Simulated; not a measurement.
```sh
dft run in.yaml --threads 2 --pin off --events-out ev --progress --plain --max-ram 4352MiB
```

```yaml
crystal:
  periodic: [false, false, false]
  atoms:
    - {symbol: N, position_ang: [-0.282324, 0.485539, -0.672536]}
    - {symbol: Si, position_ang: [-1.747442, 0.059049, -1.383720]}
    - {symbol: S, position_ang: [1.421432, -0.324585, 1.940871]}
    - {symbol: H, position_ang: [-2.165247, -0.973678, -0.329009]}
    - {symbol: H, position_ang: [0.309883, 1.177946, -1.107956]}
    - {symbol: H, position_ang: [0.171388, 0.133865, 0.207961]}
    - {symbol: H, position_ang: [2.003540, -1.380134, 1.344462]}
basis:
  gaussian: {orbitals: "def2-TZVPPD.json"}
total_charge: -1
hamiltonian: {xc: r2scan, dispersion: d4}
```

Work out the structure from the coordinates.

Formula H4NSSi(-). Judged by distances it falls into 2 fragments: H3NSi, HS. The point group is C1. Coordination: 1 N trigonal planar; 1 Si bent.

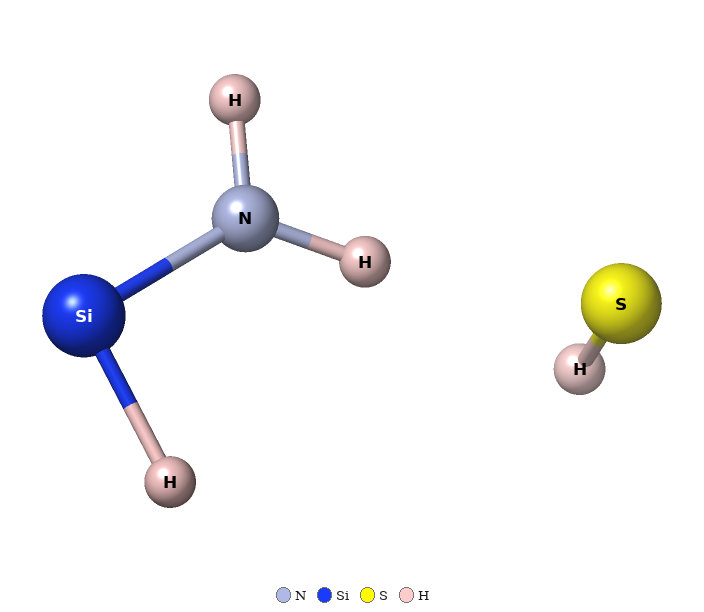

Timing: the r2SCAN-D4/def2-TZVPPD run behind this (7 atoms in its input) needed 5.5 s (wall time) on 2 threads of Arm Neoverse V2. The host was shared with other jobs. The program was a development build.
